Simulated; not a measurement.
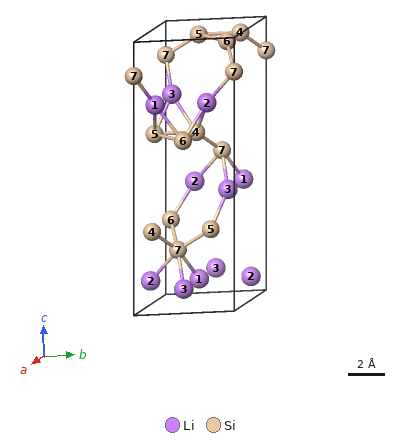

Fig. 1: The structure (ball-and-stick view of the cell 3 times as large as that of the calculation, set on its symmetry axes, seen slightly off an axis; atoms are numbered from 1 in the order of the input). An atom can appear more than once, as a periodic image. Near neighbours in the periodic cell (some may lie outside the picture): Li has 3 Si at 2.52 to 2.58 Å; Si has 2 Li at 2.58 Å and 3 Si at 2.37 to 2.42 Å; Si has 3 Li at 2.52 Å and 3 Si at 2.37 Å.

Run report: Li$_{3}$Si$_{4}$, band-structure calculation

The run: band-structure calculation of Li$_{3}$Si$_{4}$ (R3m, 7 atoms in the cell). Method and program: DFT PBE, scalar-relativistic, plane waves, PAW, no spin polarisation.

The structure was made by a generator, so it may or may not be a known phase. Figures and captions count atoms from 1; the log counts them from 0 in places.

## The input
```yaml
crystal:
  lattice:
    - [2.9065054664, 1.6780717134, 5.2916123775]
    - [-2.9065054664, 1.6780717134, 5.2916123775]
    - [0.0, -3.3561434269, 5.2916123775]
  atoms:
    - { symbol: Li, position: [0.4070510396, 0.921204599, 0.4070510396] }
    - { symbol: Li, position: [0.921204599, 0.4070510396, 0.4070510396] }
    - { symbol: Li, position: [0.4070510396, 0.4070510396, 0.921204599] }
    - { symbol: Si, position: [0.845499433, 0.4295870609, 0.845499433] }
    - { symbol: Si, position: [0.4295870609, 0.845499433, 0.845499433] }
    - { symbol: Si, position: [0.845499433, 0.845499433, 0.4295870609] }
    - { symbol: Si, position: [0.1241626349, 0.1241626349, 0.1241626349] }
basis:
  ecutwfc: 420
kpoints:
  mp_grid: { grid: [12, 12, 12] }
  band_path:
    path:
      - [[0.0, 0.0, 0.0], [-0.5, -0.5, -0.5], [-0.5, -0.23370971, -0.76629029]]
      - [[-0.23370971, 0.23370971, -0.5], [0.0, 0.0, -0.5], [0.0, 0.0, 0.0], [0.0, 0.36685486, -0.36685486]]
      - [[-0.36685486, 0.0, -0.63314514], [-0.5, 0.0, -0.5], [0.0, 0.0, 0.0]]
    npoints: 14
hamiltonian:
  xc: pbe
scf:
  occupations: { method: gaussian, width: 0.1 }
  n_extra_bands: 17
output:
  forces: true
  stress: true
  eigenvalues: true
  populations: true
  dos: { projected: true, de: 0.02, nscf_kmesh: { grid: [15, 15, 15] } }
  bader: true
  write_density: true
  write_potential: true
  elf: true
  volumetric_format: npy
```

Launch command:
```bash
dft run input.yaml --threads 1 --pin off --max-ram 2560MiB --backend cpu --events-out ev --progress --plain --runs-dir out
```

## What the program printed
```
scf.n_extra_bands = 17 over 13 filled bands (N_el = 25.0): the run solves 30 bands
Engine: dft, x86_64-unknown-linux-gnu
Pseudopotentials: kind: paw
Pseudopotential: Li, paw, valence charge 3, recommended cutoff 420 eV (normal), Li.paw
Pseudopotential: Si, paw, valence charge 4, recommended cutoff 420 eV (normal), Si.paw
Functional definition: PBE
  parameter kappa = 0.804
  parameter beta = 0.06672455060314922
  exchange = pbe_x(kappa = kappa, mu = beta*pi^2/3)
  correlation = pbe_c(beta = beta)
Crystal: 7 atoms, lattice volume = 154.853 Å³
Basis set: ecut = 420 eV, 3011 PW (Γ), exchange–correlation on 90×90×90 points (8 copies of the dense FFT grid, shifted against one another)
Bands: 30, of which v1, the nominal top of the filled ones, is band 13 counted from 1 (12 counted from 0)
Symmetry: 6 space group operations
Space group: R3m (ITA 160), of the structure as read, at distance tolerance 5.4e-5 Å
k-points: 189 of 1728 (time reversal used)
Non-local potential: Li, projectors of the file, l = 0: 3, l = 1: 2, l = 2: 1
Non-local potential: Si, projectors of the file, l = 0: 2, l = 1: 2, l = 2: 2
PAW form: soft (Blöchl's): semilocal exchange-correlation on the pseudo side does not see the compensation charge
PAW one-centre angular grid: Li, 110 points (default); XC on 64 Gauss nodes
PAW one-centre angular grid: Si, 110 points (default); XC on 64 Gauss nodes
Initial density: superposition of atomic densities (neutral atoms: chi_scale 0, normalization atom), corrected by the library's trained network
Initial wavefunctions: pseudopotential atomic-orbital guess
Functional: x = pbe(κ = 0.804, μ = 0.2195149727645171), c = pbe(β = 0.06672455060314922)
SCF iter   1: F=—  HF=-3155.676218 eV  |F-HF|=—  |Δ(HF+E_count)|=         —  Δρ=3.32e-3  dr2=5.59e-2  ethr=1.77e-3  ⟨swp⟩=6.1  Hψ=31742  notcnv=0  defer=649
preconditioner: auto → Kerker (q_TF=auto, 2.013 Å⁻¹)  [metal: Δε(μ)=0.006 eV  Ē_g=9.499 eV  σ=0.100 eV  W_gap=0.03  n_scr=14 (ndim 8)  ℏωp=13.0 eV  f_vac=0.007  D(μ)=3.85/eV (n_scr^D=20)]
SCF iter   2: F=—  HF=-3155.668291 eV  |F-HF|=—  |Δ(HF+E_count)|=   7.93e-3  Δρ=1.99e-3  dr2=2.01e-2  ethr=2.23e-4  ⟨swp⟩=1.0  Hψ=7182  notcnv=0  defer=749
SCF iter   3: F=—  HF=-3155.664218 eV  |F-HF|=—  |Δ(HF+E_count)|=   4.07e-3  Δρ=4.19e-4  dr2=8.30e-4  ethr=8.03e-5  ⟨swp⟩=2.5  Hψ=5030  notcnv=0  defer=749
SCF iter   4: F=—  HF=-3155.664373 eV  |F-HF|=—  |Δ(HF+E_count)|=   1.56e-4  Δρ=1.83e-4  dr2=1.21e-4  ethr=3.32e-6  ⟨swp⟩=2.3  Hψ=4906  notcnv=0  defer=749
SCF iter   5: F=—  HF=-3155.664485 eV  |F-HF|=—  |Δ(HF+E_count)|=   1.12e-4  Δρ=5.55e-5  dr2=1.50e-5  ethr=4.82e-7  ⟨swp⟩=2.0  Hψ=5055  notcnv=0  defer=749
SCF iter   6: F=—  HF=-3155.664518 eV  |F-HF|=—  |Δ(HF+E_count)|=   3.24e-5  Δρ=1.77e-5  dr2=1.46e-6  ethr=6.00e-8  ⟨swp⟩=2.0  Hψ=5049  notcnv=0  defer=756
SCF iter   7: F=-3155.664518 eV  HF=-3155.664518 eV  |F-HF|=2.50e-8  |Δ(HF+E_count)|=   7.48e-7  Δρ=5.08e-6  dr2=8.67e-8  ethr=4.00e-10  ⟨swp⟩=14.5  Hψ=42220  notcnv=0
SCF 1 converged in 7 iterations: F = -3155.664518 eV  dr2 = 8.67e-8
  greatest PAW one-centre occupation: 1.000 electrons in one spin orbital (limit 2), on the Li atom at site 2 (counted from 0), in its partial waves of l = 0
```

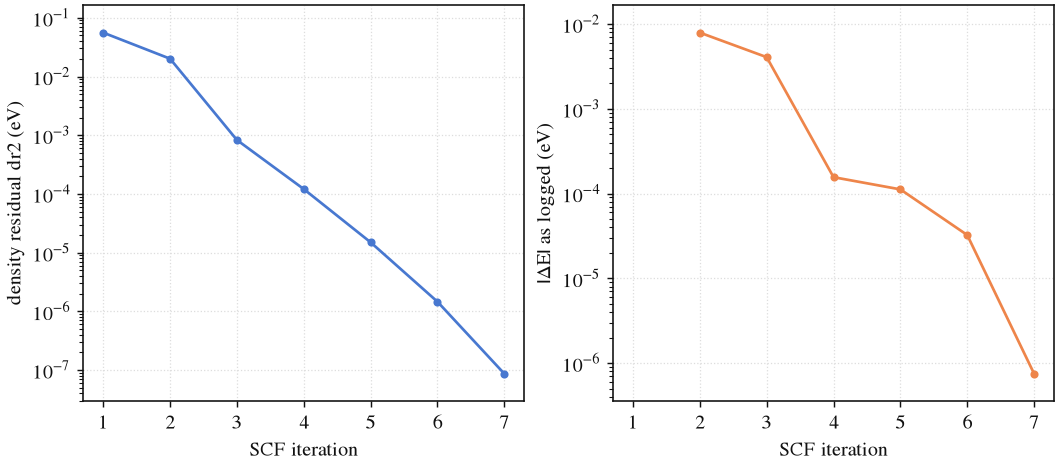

Fig. 2: Convergence of the self-consistent field: density residual dr2 and size of the energy change against the SCF iteration. The residual falls at every step.

```
NSCF: frozen V_eff on 101 k-points
NSCF: frozen V_eff on 344 k-points
SCF converged after 7 iterations
Free energy (F): -3155.664518 eV
Harris-Foulkes:  -3155.664518 eV  (|F-HF|=2.50e-8)
Internal energy: -3155.644792 eV  (E = F + TS)
E sigma→0 (E₀):  -3155.654655 eV
Entropy (-TS):   -0.019727 eV (-2.818 meV/atom)
Fermi energy:    3.074075 eV
--- Per-component energies (eV) ---
  E_band       = -281.229606
  E_kinetic    = 222.413665
  E_local      = -626.328933  (includes V_loc(G=0)·N_el)
  E_nonlocal   = 4.198522
  E_hartree    = 195.100596
  E_xc         = -250.200820
  E_vxc        = -224.668609  (∫ρ·V_xc dr)
  E_paw        = -2113.214271  (= ΣΔE_a)
  E_vpaw       = -47.046818  (= ΣTr[D̂ρ^β])
  E_aug_tail   = 0.000057  (compensation charges beyond the density's cutoff)
  E_ewald      = -587.613609
  E_smearing   = -0.019727  (= −TS)
  E_closure    = -0.000000  (closes the sum)
  Σ components = -3155.664518   (vs F -3155.664518, Δ=0.00e0)
--- Forces (eV/Å), atoms counted from 1 ---
  atom   1  Li     0.00070524    -0.00040717     0.00125246
  atom   2  Li    -0.00070524    -0.00040717     0.00125246
  atom   3  Li     0.00000000     0.00081435     0.00125246
  atom   4  Si     0.00152072    -0.00087799    -0.00046295
  atom   5  Si    -0.00152072    -0.00087799    -0.00046295
  atom   6  Si    -0.00000000     0.00175598    -0.00046295
  atom   7  Si     0.00000000     0.00000000    -0.00255780
  max |Σ_I F_I| component: 1.89e-4 eV/Å
--- Stress (GPa, compression-positive) ---
        0.016464      -0.000000      -0.000000
       -0.000000       0.016464       0.000000
       -0.000000       0.000000      -0.007591
  P = ⅓ Tr σ = 0.0084 GPa (0.084 kbar)
--- Band table (eV; the first three rows and the last of 189) ---
  k-point 0: bands = ["-43.2266", "-43.2094", "-43.2094", "-7.6257", "-4.4231", "-2.5584", "-2.5584", "-0.2516", "0.3983", "0.3983", "0.9867", "2.4884", "2.4884", "3.7559", "4.3239", "5.8948", "5.8948", "6.3312", "8.7627", "8.8796", "8.8796", "9.7359", "9.7359", "9.9158", "9.9782", "9.9782", "10.1818", "11.4190", "11.4190", "12.2886"]
  k-point 1: bands = ["-43.2264", "-43.2096", "-43.2094", "-7.5972", "-4.5437", "-2.5874", "-2.4789", "-0.2213", "0.3912", "0.4767", "0.9793", "2.4348", "2.4845", "3.8603", "4.3422", "5.9525", "6.0060", "6.4914", "8.2303", "8.3767", "9.0153", "9.0269", "9.6547", "9.9781", "10.2113", "10.2999", "10.6243", "11.5758", "11.6402", "12.4651"]
  k-point 2: bands = ["-43.2257", "-43.2103", "-43.2094", "-7.5128", "-4.8397", "-2.6615", "-2.3008", "-0.1919", "0.4152", "0.6904", "0.9750", "2.3592", "2.4854", "3.9188", "4.6375", "6.1093", "6.2706", "6.9162", "7.3804", "7.5237", "8.1971", "9.0980", "9.6751", "10.0016", "10.3363", "10.5237", "10.8897", "11.9269", "12.1042", "12.6964"]
  k-point 188: bands = ["-43.2266", "-43.2094", "-43.2094", "-7.5895", "-4.4221", "-2.6449", "-2.6449", "-0.9565", "0.3926", "0.3926", "1.1131", "3.3376", "3.3376", "4.1272", "6.1853", "6.1853", "6.3699", "6.3699", "6.5598", "7.1123", "8.1044", "8.8932", "8.9660", "8.9660", "9.3492", "10.4561", "10.8496", "10.8496", "11.8265", "11.8265"]
--- Löwdin populations: 7 sites ---
  site symbol       q [e]
     0     Li      2.3781
     1     Li      2.3781
     2     Li      2.3781
     3     Si      4.2998
     4     Si      4.2998
     5     Si      4.2998
     6     Si      4.5361
  spilling = 0.017207 (of n_electrons = 25.000000)
--- Bader charges: 7 sites ---
  site symbol  charge [e]  shift [e]
     0     Li      0.8276     0.0007
     1     Li      0.8276     0.0007
     2     Li      0.8276     0.0007
     3     Si     -0.5656     0.0037
     4     Si     -0.5656     0.0037
     5     Si     -0.5656     0.0037
     6     Si     -0.7859     0.0132
  estimated error of the sums over rays = 2.6e-4 e
```

## File bader_charges.tsv
```
# site	symbol	x_ang	y_ang	z_ang	partial_charge_e	electrons	volume_ang3	relative_density_drop	shared_charge_e	partial_wave_shift_e
# quadrature_error_electrons = 2.6e-4
0	Li	-1.4944	0.8628	9.1826	0.82760	2.17240	4.98	-	0.82760	0.00070
1	Li	1.4944	0.8628	9.1826	0.82760	2.17240	4.98	-	0.82760	0.00070
2	Li	0.0000	-1.7256	9.1826	0.82760	2.17240	4.98	-	0.82760	0.00070
3	Si	1.2089	-0.6979	11.2213	-0.56565	14.56565	34.58	-	-0.56565	0.00371
4	Si	-1.2089	-0.6979	11.2213	-0.56563	14.56563	34.58	-	-0.56563	0.00371
5	Si	0.0000	1.3959	11.2213	-0.56565	14.56565	34.58	-	-0.56565	0.00371
6	Si	0.0000	0.0000	1.9711	-0.78587	14.78587	36.19	-	-0.78587	0.01323
```

## File populations.tsv
```
# site	symbol	l	j	q
# orbitals = lowdin
# n_electrons = 25.000000
# spilling = 0.017207
0	Li	0_1S	-	1.963078
0	Li	0_2S	-	0.415024
1	Li	0_1S	-	1.963078
1	Li	0_2S	-	0.415024
2	Li	0_1S	-	1.963078
2	Li	0_2S	-	0.415024
3	Si	0_3S	-	1.382780
3	Si	1_3P	-	2.917014
4	Si	0_3S	-	1.382780
4	Si	1_3P	-	2.917014
5	Si	0_3S	-	1.382780
5	Si	1_3P	-	2.917014
6	Si	0_3S	-	1.315428
6	Si	1_3P	-	3.220700
```

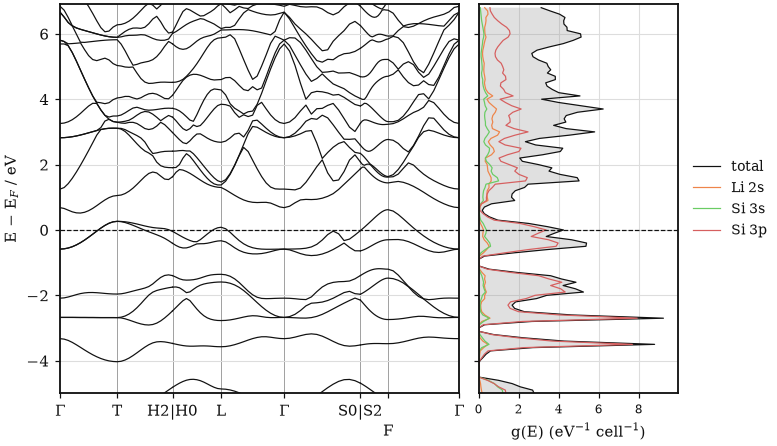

Fig. 3: Band structure along Γ–T–H2|H0–L–Γ–S0|S2–F–Γ and density of states (projected on Löwdin-orthogonalised atomic shells), with energies from the Fermi level. Bands cross the Fermi level: a metal at this level of theory.

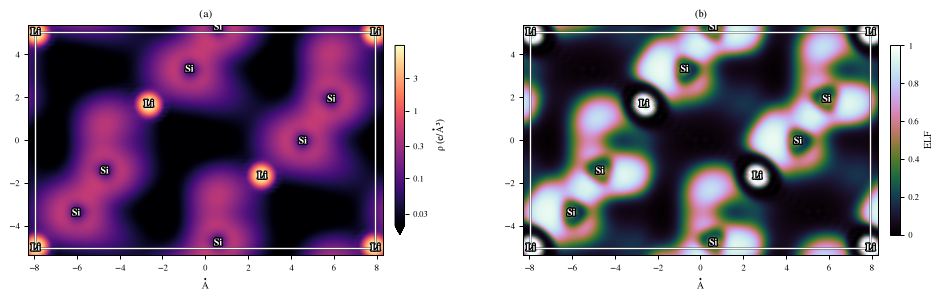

Fig. 4: (a) valence charge density (pseudo); (b) ELF on the (110) plane of the conventional cell. Si–Si (2.37 Å): the density is about 0.52 e/Å³ at the midpoint, a local maximum along the line; the ELF peaks at about 0.90 between the atoms, which marks localised, shared-pair bonding. Li–Si (2.52 Å): the density is about 0.24 e/Å³ at the midpoint; the ELF is about 0.85 at the midpoint. Away from the nuclei the density in this plane falls to 0.008 e/Å³ at its lowest. The strong features right at Li lie inside the PAW spheres (semicore, d or f shells) and say nothing about bonding. The fields are those of the smooth PAW valence density.

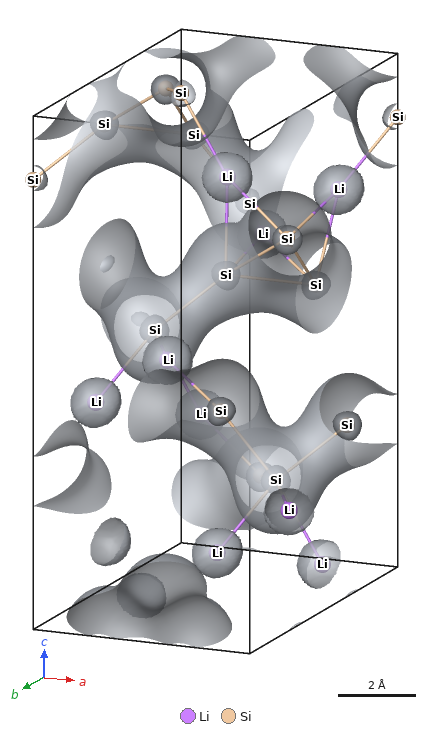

Fig. 5: Isosurface of the valence pseudo-density at 0.2 e/Å³ (grey), seen at an oblique angle. Sticks mark near contacts. The outline is the cell set on symmetry axes. At this value the density is joined into sheets; it holds about 70 % of the electrons treated as valence (semicore included). It is pinched off along the Li–Si (2.52 Å) and Li–Si (2.58 Å) contacts. On the grid the lowest density along these lines, outside the cores, is 0.49 e/Å³ (Si–Si, 2.37 Å), 0.15 e/Å³ (Li–Si, 2.52 Å), 0.46 e/Å³ (Si–Si, 2.42 Å) and 0.14 e/Å³ (Li–Si, 2.58 Å).

## Key numbers

- outcome: converged
- space group (tolerance 0.01 Å): R3m (160)
- electrons treated: 25
- free energy: −3155.6645 eV
- Fermi energy: 3.074 eV
- gap on the k-point mesh: none (metallic)
- pressure: 0.01 GPa
- largest force (length of the vector): 0.003 eV/Å
- hardware: 1 thread of Intel Xeon @ 2.80GHz (Skylake/Cascade Lake), 24 GiB of memory available, shared host
- wall time: 4.2 min
- peak memory: 1.3 GiB
